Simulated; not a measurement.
# Dopants and impurities in GaN

Foreign atoms in GaN (F4̄3m): Te on an N site (Te_N); Se on an N site (Se_N); P on an N site (P_N); Br on an N site (Br_N); Sb on an N site (Sb_N); C on an N site (C_N). All were run with r²SCAN. Each line is the lowest formation energy of one defect, its slope the charge, its dots the transition levels. Chemical potentials are those of the pure elements.

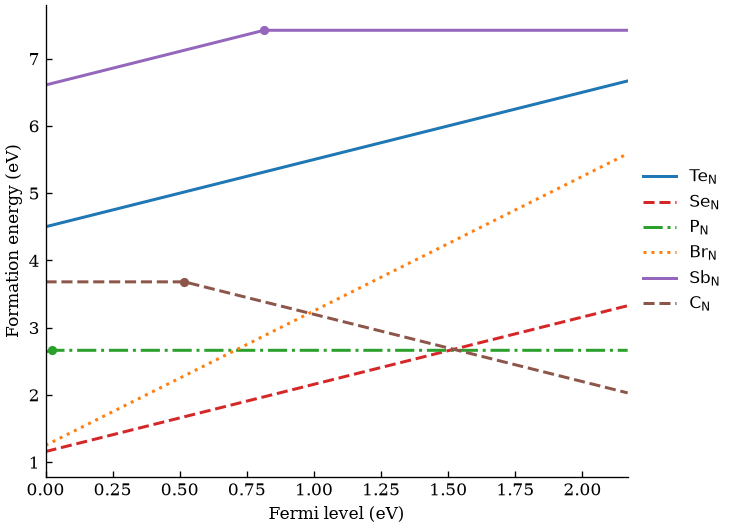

Te_N, Se_N and Br_N are donors for every position of the Fermi level in the gap. C_N is an acceptor with its level in the gap, 0.52 eV above the valence edge. Sb_N is a donor with its level in the gap, 1.35 eV below the conduction edge.

| defect | charge states | transition levels above the valence edge (eV) |
| --- | --- | --- |
| Te_N | +1 to 0 | none, +1 throughout |
| Se_N | +1 to 0 | none, +1 throughout |
| P_N | +1 to 0 | +1/0 at 0.02 |
| Br_N | +2 to 0 | none, +2 throughout |
| Sb_N | +1 to 0 | +1/0 at 0.81 |
| C_N | 0 to −1 | 0/−1 at 0.52 |

Charged states carry finite-size corrections of up to 1.40 eV. Levels within about 0.2 eV of a band edge can't be told from shallow ones in a cell of 54 atoms. The gap is 2.17 eV in r²SCAN, as a rule still less than the measured one. Compounds of the foreign elements can set lower chemical potentials, which raises each defect's energy by an amount of its own and leaves its levels alone; so compare slopes and levels rather than heights.

Values given without a source come from calculations.

Wall times in the study that this comes from, which may hold more runs than are used here, on shared hosts:

| run | level | formula | atoms | charge | k-mesh | cutoff | hardware | runs | wall time |
| --- | --- | --- | --- | --- | --- | --- | --- | --- | --- |
| relaxation of atoms | r2SCAN | various | 2 to 54 | -1 to +2 | 2×2×2 to 6×6×6 | 500 eV | 4 threads of Arm Neoverse V1 | 13 | 1.5 s to 15 min each |
| relaxation of atoms | r2SCAN, spin-polarised | various | 54 | -1 to +1 | 2×2×2 | 500 eV | 4 threads of Arm Neoverse V1 | 11 | 11 to 45 min each |
| SCF, from a saved state | r2SCAN | various | 54 | -1 to +2 | 2×2×2 | 500 eV | 4 threads of Arm Neoverse V1 | 15 | 54 s to 1.8 min each |
| SCF, from a saved state | r2SCAN, spin-polarised | Ga27TeN26; Ga27CN26 | 54 | 0 | 2×2×2 | 500 eV | 4 threads of Arm Neoverse V1 | 6 | 3.8 to 5.1 min each |
| SCF and fields at the nuclei, from a saved state | r2SCAN, spin-polarised | various | 54 | -1 to +1 | 2×2×2 | 500 eV | 4 threads of Arm Neoverse V1 | 11 | 1.9 to 4.4 min each |
| SCF and bands | r2SCAN | GaN | 2 | 0 | 6×6×6 | 500 eV | 4 threads of Arm Neoverse V1 | 5 | 1.6 to 1.7 s each |
| place-levels (post-processing) | r2SCAN | various | 54 | 0 | – | – | 4 threads of Arm Neoverse V1 | 5 | 0.34 to 0.5 s each |
| relaxation of atoms | r2SCAN | Ga27SeN26; GaN | 2 to 54 | -1 to +1 | 2×2×2 to 6×6×6 | 500 eV | 8 threads of Intel Xeon Platinum 8259CL at 2.50GHz (Skylake/Cascade Lake) | 3 | 1.5 s to 2.9 min each |
| relaxation of atoms | r2SCAN, spin-polarised | Ga27SeN26 | 54 | -1 to 0 | 2×2×2 | 500 eV | 8 threads of Intel Xeon Platinum 8259CL at 2.50GHz (Skylake/Cascade Lake) | 2 | 8.1 to 14 min each |
| SCF, from a saved state | r2SCAN | Ga27SeN26 | 54 | -1 to +1 | 2×2×2 | 500 eV | 8 threads of Intel Xeon Platinum 8259CL at 2.50GHz (Skylake/Cascade Lake) | 2 | 30 to 31 s each |
| SCF, from a saved state | r2SCAN, spin-polarised | Ga27SeN26 | 54 | 0 | 2×2×2 | 500 eV | 8 threads of Intel Xeon Platinum 8259CL at 2.50GHz (Skylake/Cascade Lake) | 3 | 1.9 to 2 min each |
| SCF and fields at the nuclei, from a saved state | r2SCAN, spin-polarised | Ga27SeN26 | 54 | -1 to 0 | 2×2×2 | 500 eV | 8 threads of Intel Xeon Platinum 8259CL at 2.50GHz (Skylake/Cascade Lake) | 2 | 64 to 79 s each |
| SCF and bands | r2SCAN | GaN | 2 | 0 | 6×6×6 | 500 eV | 8 threads of Intel Xeon Platinum 8259CL at 2.50GHz (Skylake/Cascade Lake) | 1 | 1.7 s |
| place-levels (post-processing) | r2SCAN | Ga27SeN26 | 54 | 0 | – | – | 8 threads of Intel Xeon Platinum 8259CL at 2.50GHz (Skylake/Cascade Lake) | 1 | 0.64 s |

Each time is that of one step. Some steps read the files of earlier runs, which need not all be listed here.
